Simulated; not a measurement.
# The band structure of honeycomb SnS bilayer

Honeycomb SnS bilayer, with a = 3.625 Å in the plane. The plot shows bands taken from a PBEsol calculation by the program (a plane-wave cutoff of 420 eV and 12 × 12 × 1 k-points). Zero is the top of the valence band.

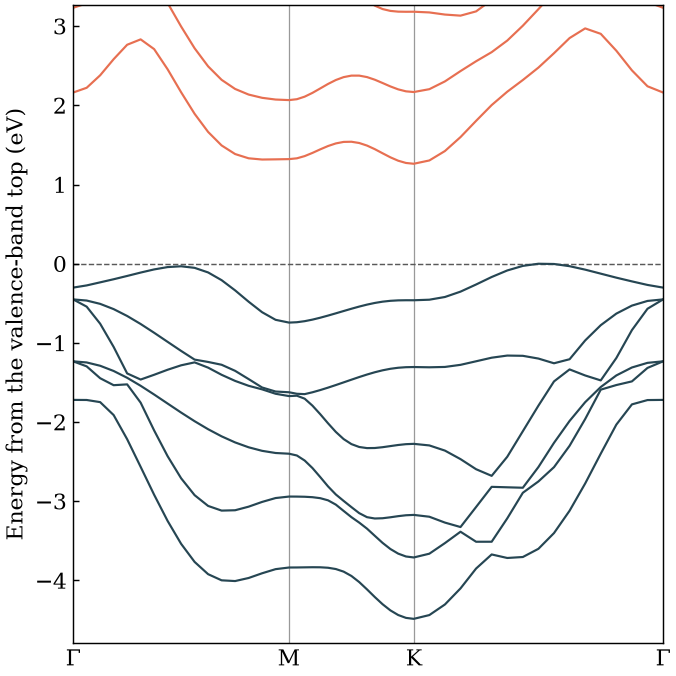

On the lines shown, the highest filled state is between K and Γ (about 50 % of the way from K), the lowest empty one at K. The gap between them is 1.26 eV and indirect; the smallest vertical gap is 1.70 eV, between M and Γ (about 31 % of the way from M). The uppermost set of filled bands, six in number, spans 4.5 eV on these lines. Gaps from PBEsol tend to fall short of measured ones, often by a third or more. Spin–orbit coupling is left out.

| point | highest filled (eV) | lowest empty (eV) | difference (eV) |
| --- | --- | --- | --- |
| Γ | −0.30 | 2.16 | 2.46 |
| M | −0.74 | 1.32 | 2.07 |
| K | −0.46 | 1.26 | 1.72 |

Measured cost: 13 s on 4 threads of Arm Neoverse V2, shared host (SCF, bands and DOS, PBEsol-D3(BJ), SnS, 4 atoms, k-mesh 12×12×1, cutoff 420 eV).
